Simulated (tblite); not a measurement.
**C2H3BF2 (vinyldifluoroborane): GFN2-xTB**

Wanted: a structure relaxation of C2H3BF2 (vinyldifluoroborane). Input form: a Python script.

Program for the calculation: tblite 0.8.0.

21 further runs of the same task are left out: 21 set aside as unsound or not needed.

### Step 1. The molecule

C2H3BF2: 8 atoms, total charge 0, spin state singlet. SMILES: `C=CB(F)F`. The shape is that of a PBE0-D4/def2-TZVP optimisation. The run starts from this shape.

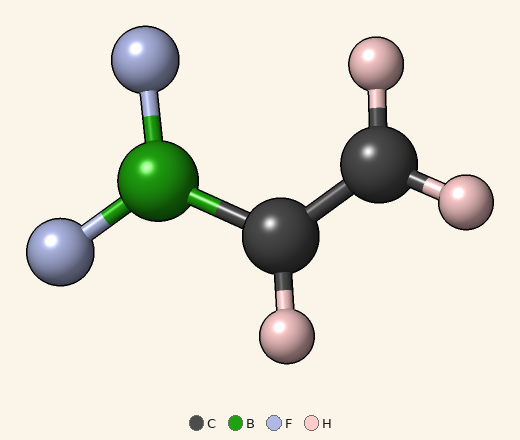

The structure, seen from a chosen angle (carbon dark grey, boron green, fluorine light blue, hydrogen pink).

### Step 2. A geometry optimisation at GFN2-xTB

The input, molecule.xyz:

```xyz
8

C     -0.090200     0.508200     1.143200
C     -0.498400    -0.201000     0.091700
B      0.393400    -0.387700    -1.153700
F     -0.010600    -1.091300    -2.197900
F      1.601400     0.147200    -1.232700
H     -0.707600     0.647200     2.025200
H      0.887900     0.979500     1.156900
H     -1.483600    -0.659200     0.111300
```

The input, run.py:

```python
import json
import numpy as np
from tblite.interface import Calculator
from tblite.interface import symbols_to_numbers
from scipy.optimize import minimize

symbols = list(map(str, np.loadtxt("molecule.xyz", skiprows=2, usecols=0, dtype=str, ndmin=1)))
numbers = np.array(symbols_to_numbers(symbols))
positions = np.loadtxt("molecule.xyz", skiprows=2, usecols=(1, 2, 3), ndmin=2) / 0.529177210903

calculator = Calculator("GFN2-xTB", numbers, positions, charge=0, uhf=0)
calculator.set("verbosity", 0)
calculator.set("accuracy", 0.01)
last, frames, energies, grads = [None], [], [], []

def fun(x):
    calculator.update(x.reshape(-1, 3))
    last[0] = calculator.singlepoint(last[0])
    return float(last[0].get('energy')), last[0].get('gradient').ravel()

def show(x):
    e, g = fun(x)
    frames.append(x.reshape(-1, 3).tolist())
    energies.append(e)
    grads.append(g.reshape(-1, 3).tolist())
    print(f"{len(energies) - 1:4d} {e:16.9f} {np.abs(g).max():12.3e} {np.linalg.norm(g):12.3e}")

print("step      energy/Eh       max grad     grad norm")
show(positions.ravel())
opt = minimize(fun, positions.ravel(), jac=True, method="BFGS", callback=show, options={"gtol": 3e-05, "maxiter": 500})
print("converged:", opt.success, "-", opt.message)
fun(opt.x)
result = last[0]
final = opt.x.reshape(-1, 3)
print("final geometry (angstrom)")
for s, p in zip(symbols, final * 0.529177210903):
    print(f"{s:<2} {p[0]:12.6f} {p[1]:12.6f} {p[2]:12.6f}")
print(f"Total energy: {result.get('energy'):.8f} Eh")
eps = np.atleast_2d(result.get("orbital-energies")) * 27.211386
occ = np.atleast_2d(result.get("orbital-occupations"))
filled = occ.sum(axis=0) if eps.shape[0] == 1 else occ[0]
homo = np.nonzero(filled > 0.5)[0].max()
print("  MO   occupation   energy/eV")
for i in range(max(0, homo - 4), min(eps.shape[1], homo + 5)):
    print(f"{i + 1:4d} {filled[i]:10.4f} {eps[0, i]:12.4f}")
mu = result.get("dipole") * 2.541746
print(f"Dipole moment: {np.linalg.norm(mu):.4f} D, components " + " ".join(f"{c:.4f}" for c in mu))
q = result.get("charges")
print("Charges:", " ".join(f"{s}{i + 1}={c:+.4f}" for i, (s, c) in enumerate(zip(symbols, q))))
out = {k: np.asarray(result.get(k)).tolist() for k in ("energy", "gradient", "charges", "dipole", "orbital-energies", "orbital-occupations")}
out.update(symbols=symbols, positions=(positions * 0.529177210903).tolist(), final=final.tolist(), frames=frames, step_energies=energies, grads=grads, success=bool(opt.success))
json.dump(out, open("results.json", "w"))
```

Launch:

```console
$ python run.py
```

Log:

```text
step      energy/Eh       max grad     grad norm
   0    -16.565827299    5.105e-03    1.310e-02
   1    -16.565965884    4.166e-03    8.993e-03
   2    -16.566125615    2.974e-03    6.394e-03
   3    -16.566168673    3.181e-03    5.501e-03
   4    -16.566224648    1.992e-03    3.910e-03
   5    -16.566245847    2.069e-03    3.252e-03
   6    -16.566262265    1.423e-03    2.528e-03
   7    -16.566271211    8.545e-04    1.923e-03
   8    -16.566276565    7.462e-04    1.399e-03
   9    -16.566279350    5.756e-04    1.168e-03
  10    -16.566281689    4.888e-04    1.176e-03
  11    -16.566284478    4.790e-04    1.280e-03
  12    -16.566287441    6.179e-04    1.273e-03
  13    -16.566290029    5.989e-04    1.194e-03
  14    -16.566292619    5.160e-04    1.280e-03
  15    -16.566296235    7.251e-04    1.562e-03
  16    -16.566301051    7.218e-04    1.719e-03
  17    -16.566305208    5.187e-04    1.322e-03
  18    -16.566307187    3.284e-04    7.719e-04
  19    -16.566308017    2.931e-04    6.637e-04
  20    -16.566308880    3.931e-04    7.783e-04
  21    -16.566310179    4.774e-04    9.062e-04
  22    -16.566311472    3.880e-04    7.658e-04
  23    -16.566312147    1.825e-04    4.466e-04
  24    -16.566312405    1.213e-04    3.207e-04
  25    -16.566312572    1.267e-04    3.140e-04
  26    -16.566312749    1.028e-04    2.741e-04
  27    -16.566312845    6.927e-05    1.505e-04
  28    -16.566312870    2.751e-05    6.310e-05
converged: True - Optimization terminated successfully.
final geometry (angstrom)
C     -0.096686     0.513746     1.160782
C     -0.487554    -0.191276     0.100937
B      0.392421    -0.391193    -1.159803
F     -0.001483    -1.091331    -2.206816
F      1.602199     0.122773    -1.283386
H     -0.720316     0.643890     2.030694
H      0.871584     0.987008     1.188147
H     -1.467864    -0.650717     0.113445
Total energy: -16.56631287 Eh
  MO   occupation   energy/eV
  10     2.0000     -13.9059
  11     2.0000     -13.6727
  12     2.0000     -13.1783
  13     2.0000     -12.2145
  14     2.0000     -12.0086
  15     0.0000      -7.7941
  16     0.0000      -4.4444
  17     0.0000       3.3448
  18     0.0000       3.6268
Dipole moment: 2.4451 D, components -1.0749 0.5335 2.1303
Charges: C1=-0.0582 C2=-0.1210 B3=+0.5114 F4=-0.2597 F5=-0.2600 H6=+0.0629 H7=+0.0648 H8=+0.0598
```

It took 0.94 s on 1 thread of Intel Xeon at 2.70GHz, shared host.

Steps, from the record of the run:

```
step  energy from the first frame kept (eV)  largest force (eV/Å)
   0                                 0.0000                0.2985
   2                                -0.0081                0.1736
   4                                -0.0108                0.1178
   6                                -0.0118                0.0864
   8                                -0.0122                0.0504
  10                                -0.0124                0.0285
  12                                -0.0125                0.0384
  14                                -0.0127                0.0329
  16                                -0.0129                0.0417
  18                                -0.0131                0.0242
  20                                -0.0131                0.0221
  22                                -0.0132                0.0235
  24                                -0.0132                0.0103
  26                                -0.0132                0.0061
  28                                -0.0132                0.0017
```

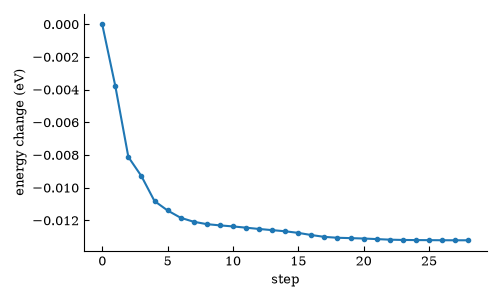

Energy along the run.

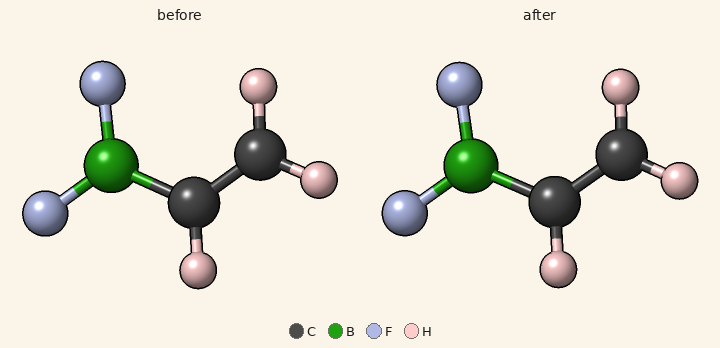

Before and after, at one scale.

After the run. Bond lengths: C1–C2 1.332 Å, C2–B3 1.550 Å, B3–F4 1.320 Å, B3–F5 1.320 Å, C1–H6 1.078 Å, C1–H7 1.078 Å, C2–H8 1.083 Å. Angles: C1–C2–B3 123.3°, C2–B3–F4 123.0°, C2–B3–F5 123.1°, F4–B3–F5 113.9°, C1–C2–H8 118.8°, B3–C2–H8 117.9°, C2–C1–H6 122.4°, C2–C1–H7 121.1°, H6–C1–H7 116.5°.

### Step 3. What came out

At GFN2-xTB:

| quantity | value |
| --- | --- |
| total energy at the end | -16.56631 Eh |
| dipole moment | 2.45 D |
| HOMO energy | -12.01 eV |
| LUMO energy | -7.79 eV |
| HOMO–LUMO gap | 4.21 eV |

**Reading.** At the final geometry: Bond lengths: C1–C2 1.332 Å, C2–B3 1.550 Å, B3–F4 1.320 Å, B3–F5 1.320 Å, C1–H6 1.078 Å, C1–H7 1.078 Å, C2–H8 1.083 Å. Angles: C1–C2–B3 123.3°, C2–B3–F4 123.0°, C2–B3–F5 123.1°, F4–B3–F5 113.9°, C1–C2–H8 118.8°, B3–C2–H8 117.9°, C2–C1–H6 122.4°, C2–C1–H7 121.1°, H6–C1–H7 116.5°. The optimisation took 28 steps and changed the energy by -0.013 eV.
